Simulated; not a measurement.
# Work function of Au(100) under Mg

r²SCAN in the unnamed code; the work function is that of the covered face.

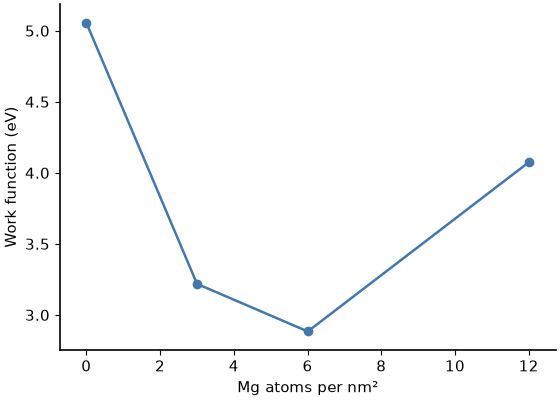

The clean face has 5.06 eV. With Mg the work function falls to 2.88 eV at 6.0 per nm², and then rises again to 4.08 eV. The change per atom is largest for the thinnest layers; as the atoms come closer their dipoles weaken each other. Mg was placed in hollows in every run. Whether layers this dense form on the real surface, or with other sites, isn't tested.

Unless a measurement is named, the values are calculated.

Wall times in the study that this comes from, which may hold more runs than are used here (unnamed code, r2SCAN, cutoff 500 eV), all on 4 threads of Arm Neoverse V2, shared host:

| run | formula | atoms | k-mesh | wall time |
| --- | --- | --- | --- | --- |
| relaxation of atoms | Au | 4 | 10×10×1 | 37 s |
| relaxation of atoms and DOS | MgAu16 | 17 | 5×5×1 | 6.1 min |
| relaxation of atoms and DOS | MgAu8 | 18 | 5×5×1 | 5.3 min |
| relaxation of atoms | MgAu4 | 5 | 10×10×1 | 56 s |
